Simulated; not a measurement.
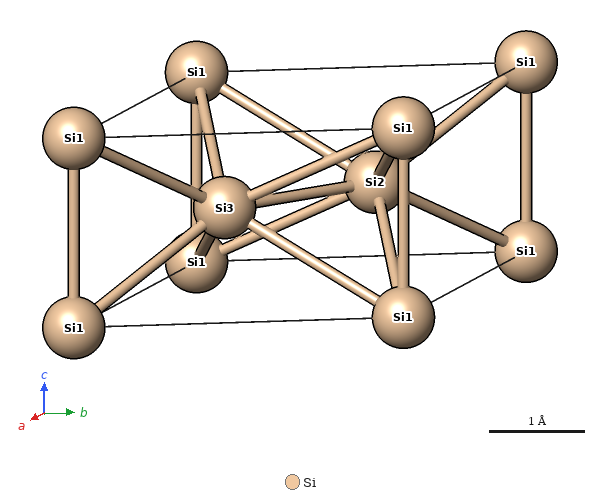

Fig. 1: The starting structure (ball-and-stick view of the cell of the calculation, seen slightly off an axis; atoms are numbered from 1 in the order of the input). Near neighbours in the crystal (not all of them lie inside the picture): Si has 14 Si at 2.05 to 2.28 Å; Si has 11 Si at 2.04 to 2.28 Å.

## Run report: Si, geometry relaxation

The run: geometry relaxation of Si (P6/mmm, 3 atoms in the cell). Method and program: DFT, PBE, plane waves, PAW.

The input:
```yaml
crystal:
  lattice:
    - [3.5325111641, 0.0, 0.0]
    - [-1.766255582, 3.0592444072, 0.0]
    - [0.0, 0.0, 2.0532920347]
  atoms:
    - { symbol: Si, position: [0.0, 0.0, 0.0] }
    - { symbol: Si, position: [0.3333333333, 0.6666666667, 0.5] }
    - { symbol: Si, position: [0.6666666667, 0.3333333333, 0.5] }
kpoints:
  mp_grid: { grid: [9, 9, 12] }
scf:
  occupations: { method: fermi_dirac, width: 0.3 }
  n_extra_bands: 0
  max_iter: 60
hamiltonian:
  xc: pbe
  pseudopotentials: { kind: paw }
output:
  forces: true
  stress: true
relax:
  f_tol: 0.005
  max_steps: 30
  cell: { stress_tol: 0.53, fix: [volume] }
```

Launched with:
```bash
dft run input.yaml --threads 1 --pin off --max-ram 3072MiB --backend cpu --events-out ev --progress --plain --runs-dir out
```

What the program printed:
```
Error: inconsistent input (scf.n_extra_bands, scf.occupations.method): n_bands = 6 leaves no empty band above the 6 bands per channel that the deck's 12 electrons occupy, and the occupations search for the Fermi level (a smearing at a finite width, or tetrahedra): a level found among occupied bands alone can fill a metal as an insulator; raise scf.n_extra_bands until at least 7 bands are solved (omitted, it auto-derives to 11) (see scf.n_extra_bands in the input reference)
```

What the run reported:

- outcome: refused by the program
- space group (tolerance 0.01 Å): P6/mmm (191)
- hardware: 1 thread of Intel Xeon (Sapphire Rapids), 16 GiB of memory available, shared host

A setting was made wrong on purpose: too few bands (`scf.n_extra_bands` and `scf.occupations`). Smearing needs empty bands above the Fermi level. The program refused the input: “inconsistent input (scf.n_extra_bands, scf.occupations.method): n_bands = 6 leaves no empty band above the 6 bands per channel that the deck's 12 electrons occupy, and the occupations search for the Fermi level (a smearing at a finite width, or tetrahedra): a level found among occupied bands alone can fill a metal as an insulator …”

The run behind this (3 atoms in its input) lasted 0.05 s of wall time on one thread of Intel Xeon Platinum 8488C (Sapphire Rapids). The machine was shared with other jobs. The program was a development build.
